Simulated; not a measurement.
CH7Ge2I: several calculations on one system

Part 1: Relaxation

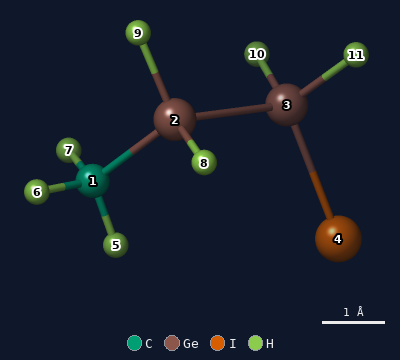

This is the input geometry for a relaxation of CH$_{7}$Ge$_{2}$I. Style: ball-and-stick. Shown from a free direction.

The run was meant to prepare an end point of a later path (torsion) calculation, from a guessed geometry; whether the relaxed structure still is that end point isn't judged here.

Computed with an electronic-structure code, RKS PBE/def2-SVP.

The input:
```yaml
crystal:
  periodic: [false, false, false]
  atoms:
    - { symbol: C, position_ang: [-0.8449, 1.4526, 0.1984] }
    - { symbol: Ge, position_ang: [-0.132, -0.1226, 0.9456] }
    - { symbol: Ge, position_ang: [1.0471, -1.2854, -0.7706] }
    - { symbol: I, position_ang: [-0.409, -1.7773, -2.6945] }
    - { symbol: H, position_ang: [-1.5773, 1.2191, -0.6597] }
    - { symbol: H, position_ang: [-1.4567, 2.0597, 0.9693] }
    - { symbol: H, position_ang: [-0.0526, 2.1446, -0.1994] }
    - { symbol: H, position_ang: [-1.2277, -1.0072, 1.477] }
    - { symbol: H, position_ang: [0.8379, 0.2715, 2.1446] }
    - { symbol: H, position_ang: [2.2523, -0.3996, -1.2315] }
    - { symbol: H, position_ang: [1.6282, -2.6124, -0.1586] }
basis:
  gaussian: { orbitals: def2-SVP }
hamiltonian:
  xc: pbe
relax:
  f_tol: 0.015
  max_steps: 40
output:
  orbitals: {}
```

Launched with:
```bash
dft run input.yaml --threads 2 --pin off --max-ram 3072MiB --backend cpu --events-out ev --progress --plain --runs-dir out
```

> Predict the outcome.

H10 moves most after the best rigid fit: 0.16 Å. By element the largest moves are H 0.16 Å, Ge 0.12 Å, C 0.11 Å, I 0.04 Å. Some distances before and after: Ge3–I4 2.462 → 2.567 Å, C1–Ge2 1.884 → 1.969 Å, Ge2–Ge3 2.385 → 2.447 Å, C1–H6 1.156 → 1.108 Å. Among the angles between lasting bonds that change: Ge2–Ge3–H10 108.5° → 114.1°, Ge2–Ge3–I4 111.5° → 107.0°, I4–Ge3–H11 110.7° → 106.2°. Over 6 geometry steps the energy falls by 6.60 kcal/mol. Largest force component: 2.2 eV/Å at the start, 0.012 eV/Å at the end. Cost: 29 s on 2 threads of Arm Neoverse V1 (shared host), peak memory 0.21 GiB.

Final geometry:

```xyz
11

C    -0.9109    1.5393    0.1907
Ge   -0.1289   -0.0864    0.9785
Ge    1.1476   -1.3141   -0.7096
I    -0.4454   -1.7739   -2.6698
H    -1.5373    1.2695   -0.6814
H    -1.5398    2.0545    0.9427
H    -0.1111    2.2288   -0.1415
H    -1.2365   -1.0358    1.5113
H     0.8252    0.2722    2.1559
H     2.3328   -0.5105   -1.3169
H     1.6696   -2.7006   -0.2394
```

After the run, drawn alike:

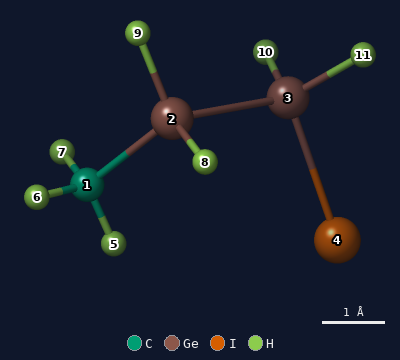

Part 2: Relaxation

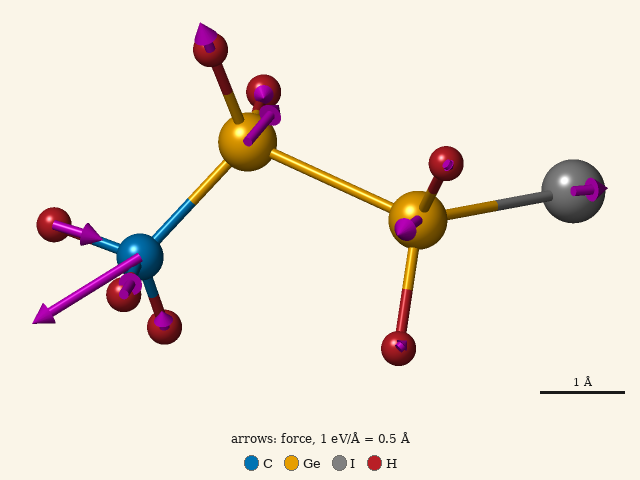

Starting geometry of CH₇Ge₂I with the computed forces as purple arrows. Style: ball-and-stick. Shown from a free direction.

The run was meant to prepare an end point of a later path (torsion) calculation, from a guessed geometry; whether the relaxed structure still is that end point isn't judged here.

All numbers below come from RKS PBE/def2-SVP.

Input
```yaml
crystal:
  periodic: [false, false, false]
  atoms:
    - { symbol: C, position_ang: [-0.8449, 1.4526, 0.1984] }
    - { symbol: Ge, position_ang: [-0.132, -0.1226, 0.9456] }
    - { symbol: Ge, position_ang: [1.0471, -1.2854, -0.7706] }
    - { symbol: I, position_ang: [3.39747, -1.67541, -0.14833] }
    - { symbol: H, position_ang: [-1.5773, 1.2191, -0.6597] }
    - { symbol: H, position_ang: [-1.4567, 2.0597, 0.9693] }
    - { symbol: H, position_ang: [-0.0526, 2.1446, -0.1994] }
    - { symbol: H, position_ang: [-1.2277, -1.0072, 1.477] }
    - { symbol: H, position_ang: [0.8379, 0.2715, 2.1446] }
    - { symbol: H, position_ang: [0.33199, -2.65451, -1.02303] }
    - { symbol: H, position_ang: [0.95437, -0.44002, -2.09343] }
basis:
  gaussian: { orbitals: def2-SVP }
hamiltonian:
  xc: pbe
relax:
  f_tol: 0.015
  max_steps: 40
output:
  orbitals: {}
```

Run as
```bash
dft run input.yaml --threads 2 --pin off --max-ram 3072MiB --backend cpu --events-out ev --progress --plain --runs-dir out
```

### What follows when this structure is relaxed?

It isn't relaxed: the largest force vector, on C1, is 3.06 eV/Å. The final displacements follow the starting forces only in part (cosine between the two patterns 0.34). The atom that moves furthest after the best rigid fit is H11 (0.19 Å). By element the largest moves are H 0.19 Å, C 0.14 Å, I 0.08 Å, Ge 0.07 Å. Some distances before and after: Ge3–I4 2.462 → 2.561 Å, C1–Ge2 1.884 → 1.973 Å, Ge2–Ge3 2.385 → 2.457 Å, Ge2–H8 1.505 → 1.555 Å. Bond angles that change, for instance: Ge2–Ge3–H10 108.5° → 114.0°, I4–Ge3–H11 110.7° → 105.6°, Ge2–Ge3–H11 108.3° → 112.6°. The energy falls by 27.2 kJ/mol in 6 geometry steps. The largest force component goes from 2.2 to 0.0081 eV/Å.

Part 3: Path

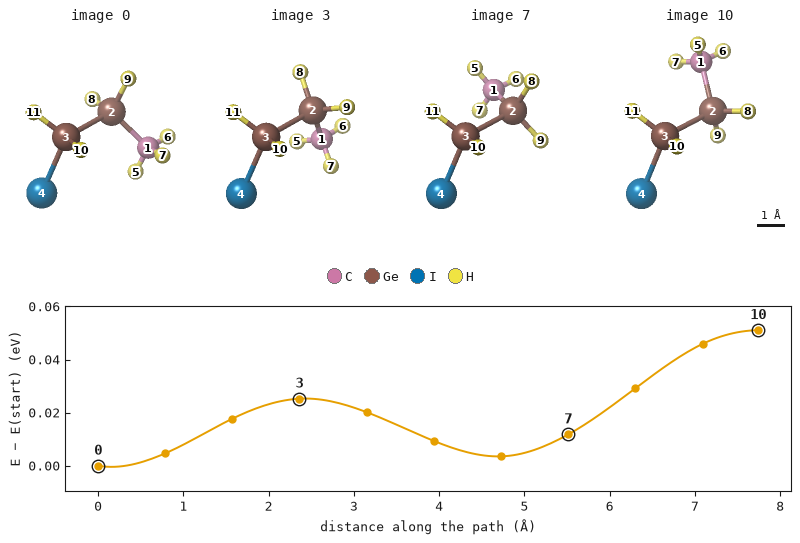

A search for the minimum-energy path of CH$_{7}$Ge$_{2}$I by the nudged elastic band. Images are numbered from 0 (start) to 10 (end). Style: ball-and-stick. Shown at a tilt.

The calculation used an electronic-structure code, RKS PBE/def2-SVP.

Input file:
```yaml
crystal:
  periodic: [false, false, false]
  atoms:
    - { symbol: C, position_ang: [-0.911172, 1.539106, 0.190526] }
    - { symbol: Ge, position_ang: [-0.129319, -0.086638, 0.97845] }
    - { symbol: Ge, position_ang: [1.148081, -1.313762, -0.709344] }
    - { symbol: I, position_ang: [-0.443971, -1.773474, -2.670281] }
    - { symbol: H, position_ang: [-1.537158, 1.26935, -0.681835] }
    - { symbol: H, position_ang: [-1.54055, 2.054101, 0.942417] }
    - { symbol: H, position_ang: [-0.111335, 2.228785, -0.141149] }
    - { symbol: H, position_ang: [-1.237001, -1.036223, 1.510558] }
    - { symbol: H, position_ang: [0.824152, 0.271965, 2.156344] }
    - { symbol: H, position_ang: [2.333436, -0.509876, -1.315911] }
    - { symbol: H, position_ang: [1.670136, -2.700334, -0.239176] }
basis:
  gaussian: { orbitals: def2-SVP }
hamiltonian:
  xc: pbe
neb:
  order_check: false
  images: 9
  f_tol: 0.05
  max_iterations: 42
  initial_path: idpp
  final_atoms:
    - { symbol: C, position_ang: [-0.97457348, 1.58765737, 0.26692397] }
    - { symbol: Ge, position_ang: [-0.13228899, -0.07818167, 0.90686424] }
    - { symbol: Ge, position_ang: [0.74576018, -1.37890539, -0.98338578] }
    - { symbol: I, position_ang: [3.25355245, -1.79294527, -0.66612566] }
    - { symbol: H, position_ang: [-1.81695298, 1.36112495, -0.41487682] }
    - { symbol: H, position_ang: [-1.36111421, 2.16275228, 1.131381] }
    - { symbol: H, position_ang: [-0.23415059, 2.20896107, -0.27267277] }
    - { symbol: H, position_ang: [-1.17480494, -0.95167025, 1.66160467] }
    - { symbol: H, position_ang: [1.04475006, 0.23703303, 1.86757621] }
    - { symbol: H, position_ang: [0.10198959, -2.78556733, -1.1368479] }
    - { symbol: H, position_ang: [0.61313192, -0.62725879, -2.33984215] }
```

Run as
```bash
dft run input.yaml --threads 2 --pin off --max-ram 3072MiB --backend cpu --events-out ev --progress --plain --runs-dir out
```

Question: Describe the mechanism and the energy profile.

Answer: Relative to the start the highest point is image 10 at +0.051 eV and the end lies at +0.051 eV, but the profile dips to 0.004 eV at image 6 on the way, so there is an intermediate minimum on the way. The motion is a rotation about the Ge2–Ge3 bond by about 180°. No bond forms or breaks between the ends. The band converged in 5 iterations. The largest component of the band force went from 0.93 to 0.042 eV/Å.

The run took 3.1 min on 2 threads of Arm Neoverse V1, with other jobs on the host, peak memory 0.22 GiB.
